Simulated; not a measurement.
TlCl: single-point calculation

TlCl (2 atoms in the cell), computed with DFT PBEsol, scalar-relativistic, plane waves, PAW, no spin polarisation.

The structure was built on a prototype by a generator; it need not be a known phase. Figures and captions count atoms from 1; the log counts them from 0 in places.

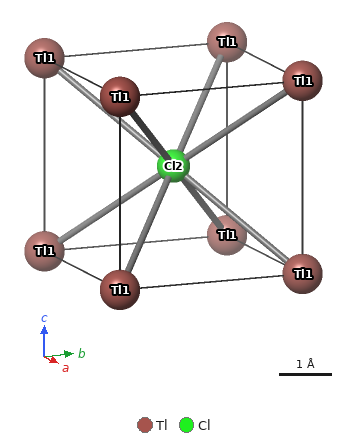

The input geometry (ball-and-stick view of the cell of the calculation, seen slightly off an axis; atoms are numbered from 1 in the order of the input). An atom can appear more than once, as a periodic image. Near neighbours in the periodic cell (some may lie outside the picture): Tl has 8 Cl at 3.32 Å; Cl has 8 Tl at 3.32 Å.

The input
```yaml
crystal:
  lattice:
    - [3.8339977844, 0.0, 0.0]
    - [0.0, 3.8339977844, 0.0]
    - [0.0, 0.0, 3.8339977844]
  atoms:
    - { symbol: Tl, position: [0.0, 0.0, 0.0] }
    - { symbol: Cl, position: [0.5, 0.5, 0.5] }
basis:
  ecutwfc: 420
kpoints:
  mp_grid: { grid: [6, 6, 6] }
hamiltonian:
  xc: pbesol
scf:
  occupations: { method: gaussian, width: 0.1 }
output:
  forces: true
  stress: true
  eigenvalues: true
```

Run on 4 threads of Arm Neoverse V1, 24 GiB of memory available, shared host.

Launch command:
```bash
dft run input.yaml --threads 4 --pin off --max-ram 10240MiB --backend cpu --events-out ev --progress --plain --runs-dir out
```

The program's output
```
Engine: dft, aarch64-unknown-linux-gnu
Pseudopotentials: kind: paw
Pseudopotential: Tl, paw, valence charge 13, recommended cutoff 420 eV (normal), Tl.paw
Pseudopotential: Cl, paw, valence charge 7, recommended cutoff 420 eV (normal), Cl.paw
Functional definition: PBEsol
  exchange = pbesol_x
  correlation = pbesol_c
Crystal: 2 atoms, lattice volume = 56.358 Å³
Basis set: ecut = 420 eV, 1141 PW (Γ), exchange–correlation on 54×54×54 points (8 copies of the dense FFT grid, shifted against one another)
Bands: 14, of which v1, the nominal top of the filled ones, is band 10 counted from 1 (9 counted from 0)
Symmetry: 48 space group operations
Space group: Pm-3m (ITA 221), of the structure as read, at distance tolerance 3.8e-5 Å
k-points: 20 of 216
Non-local potential: Tl, projectors of the file, l = 0: 2, l = 1: 2, l = 2: 2, l = 3: 1
Non-local potential: Cl, projectors of the file, l = 0: 2, l = 1: 2, l = 2: 2
PAW form: soft (Blöchl's): semilocal exchange-correlation on the pseudo side does not see the compensation charge
PAW frozen core: Tl, regenerated for the run's functional, and the local potential with it (the file was generated under x = pbe(κ = 0.804, μ = 0.2195149727645171), c = pbe(β = 0.06672455060314922))
PAW frozen core: Cl, regenerated for the run's functional, and the local potential with it (the file was generated under x = pbe(κ = 0.804, μ = 0.2195149727645171), c = pbe(β = 0.06672455060314922))
PAW one-centre angular grid: Tl, 590 points (default); XC on 64 Gauss nodes
PAW one-centre angular grid: Cl, 110 points (default); XC on 64 Gauss nodes
Initial density: superposition of atomic densities (neutral atoms: chi_scale 0, normalization atom), corrected by the library's trained network
Initial wavefunctions: pseudopotential atomic-orbital guess
Functional: x = pbesol(κ = 0.804, μ = 0.12345679012345678), c = pbesol(β = 0.046)
SCF iter   1: F=—  HF=-12358.322965 eV  |F-HF|=—  |Δ(HF+E_count)|=         —  Δρ=4.56e-3  dr2=2.06e-2  ethr=1.77e-3  ⟨swp⟩=6.0  Hψ=1531  notcnv=0
preconditioner: auto → none  [insulator: Δε(μ)=1.837 eV  Ē_g=13.278 eV  σ=0.100 eV  W_gap=1.00  n_scr=6 (ndim 8)  ℏωp=22.1 eV  f_vac=0.000  D(μ)=0.00/eV (n_scr^D=0)  ε∞_Penn≈3.8]
SCF iter   2: F=—  HF=-12358.314615 eV  |F-HF|=—  |Δ(HF+E_count)|=   8.35e-3  Δρ=1.37e-3  dr2=9.59e-4  ethr=1.03e-4  ⟨swp⟩=2.2  Hψ=549  notcnv=0
SCF iter   3: F=—  HF=-12358.314398 eV  |F-HF|=—  |Δ(HF+E_count)|=   2.17e-4  Δρ=5.64e-4  dr2=1.34e-4  ethr=4.79e-6  ⟨swp⟩=2.6  Hψ=480  notcnv=0
SCF iter   4: F=—  HF=-12358.314408 eV  |F-HF|=—  |Δ(HF+E_count)|=   9.84e-6  Δρ=1.76e-4  dr2=1.21e-5  ethr=6.69e-7  ⟨swp⟩=2.0  Hψ=402  notcnv=0
SCF iter   5: F=—  HF=-12358.314416 eV  |F-HF|=—  |Δ(HF+E_count)|=   8.58e-6  Δρ=1.77e-5  dr2=1.23e-7  ethr=6.05e-8  ⟨swp⟩=2.5  Hψ=456  notcnv=0
SCF iter   6: F=-12358.314416 eV  HF=-12358.314416 eV  |F-HF|=2.42e-9  |Δ(HF+E_count)|=   1.20e-7  Δρ=3.01e-6  dr2=8.51e-9  ethr=5.00e-10  ⟨swp⟩=5.0  Hψ=1158  notcnv=0
SCF 1 converged in 6 iterations: F = -12358.314416 eV  dr2 = 8.51e-9
  greatest PAW one-centre occupation: 0.967 electrons in one spin orbital (limit 2), on the Tl atom at site 0 (counted from 0), in its partial waves of l = 2
```

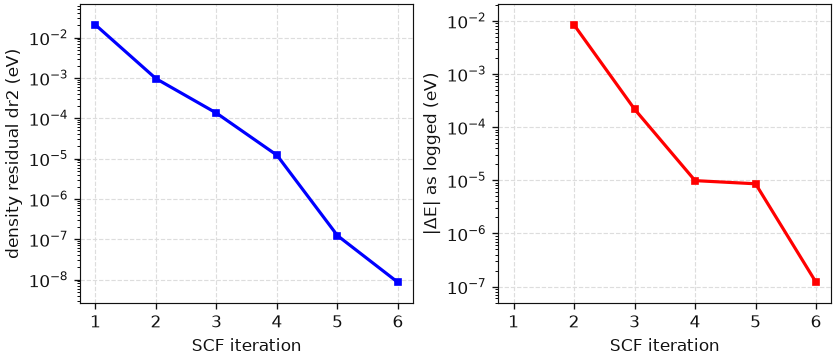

Convergence of the self-consistent field: density residual dr2 and size of the energy change against the SCF iteration. The residual falls at every step.

```
SCF converged after 6 iterations
Free energy (F): -12358.314416 eV
Harris-Foulkes:  -12358.314416 eV  (|F-HF|=2.42e-9)
Internal energy: -12358.314416 eV  (E = F + TS)
E sigma→0 (E₀):  -12358.314416 eV
Fermi energy:    6.062962 eV
--- Per-component energies (eV) ---
  E_band       = -40.914040
  E_kinetic    = 491.244699
  E_local      = -1191.932996  (includes V_loc(G=0)·N_el)
  E_nonlocal   = 348.855851
  E_hartree    = 420.575683
  E_xc         = -334.697933
  E_vxc        = -263.114393  (∫ρ·V_xc dr)
  E_paw        = -10656.861865  (= ΣΔE_a)
  E_vpaw       = -267.119870  (= ΣTr[D̂ρ^β])
  E_aug_tail   = 0.000128  (compensation charges beyond the density's cutoff)
  E_ewald      = -1435.614681
  E_core_change = 0.116697  (= ΣΔE_core)
  E_smearing   = -0.000000  (= −TS)
  E_closure    = -0.000000  (closes the sum)
  Σ components = -12358.314416   (vs F -12358.314416, Δ=0.00e0)
--- Forces (eV/Å), atoms counted from 1 ---
  atom   1  Tl    -0.00000000     0.00000000    -0.00000000
  atom   2  Cl     0.00000000    -0.00000000     0.00000000
  max |Σ_I F_I| component: 1.35e-30 eV/Å
--- Stress (GPa, compression-positive) ---
       -1.339737       0.000000       0.000000
        0.000000      -1.339737      -0.000000
        0.000000      -0.000000      -1.339737
  P = ⅓ Tr σ = -1.3397 GPa (-13.397 kbar)
--- Band table (eV; the first three rows and the last of 20) ---
  k-point 0: bands = ["-8.6755", "-4.8170", "-4.8170", "-4.5688", "-4.5688", "-4.5688", "0.4715", "3.5516", "3.5516", "3.5516", "12.7130", "12.7130", "12.8406", "12.8406"]
  k-point 1: bands = ["-8.6140", "-4.8132", "-4.7722", "-4.5898", "-4.5898", "-4.5668", "0.2312", "3.6563", "3.6563", "3.7731", "10.6279", "12.5152", "12.5152", "12.8789"]
  k-point 2: bands = ["-8.4845", "-4.8057", "-4.6870", "-4.6314", "-4.6314", "-4.5630", "-0.2136", "3.8780", "3.8780", "4.4311", "8.3140", "11.8706", "11.8706", "13.3168"]
  k-point 19: bands = ["-8.1077", "-4.7566", "-4.7566", "-4.7566", "-4.4947", "-4.4947", "2.9090", "3.0517", "3.0517", "3.0517", "7.4986", "7.4986", "7.4986", "17.7442"]
```

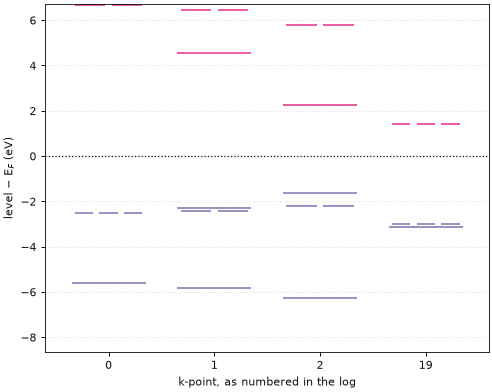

Kohn–Sham levels near the Fermi level (dotted) at the few k-points that the log prints; levels within 0.02 eV of each other stand side by side. Among these points the highest filled and lowest empty levels are 3.07 eV apart; the gap on the full mesh, 1.93 eV, has an edge at a point that isn't printed.

Key numbers

```csv
quantity,value
outcome,converged
space group (tolerance 0.01 Å),Pm-3m (221)
electrons treated,20
free energy,−12358.3144 eV
Fermi energy,6.063 eV
gap on the k-point mesh,1.93 eV
pressure,−1.34 GPa
largest force (length of the vector),under 0.001 eV/Å
peak memory,0.3 GiB
```

Remarks

Spin–orbit coupling is left out, which matters for Tl.

Timing: the PBEsol single point behind this (2 atoms in its input) took 0.49 s on 4 threads of Arm Neoverse V1. The machine was shared, and the program was a development build.
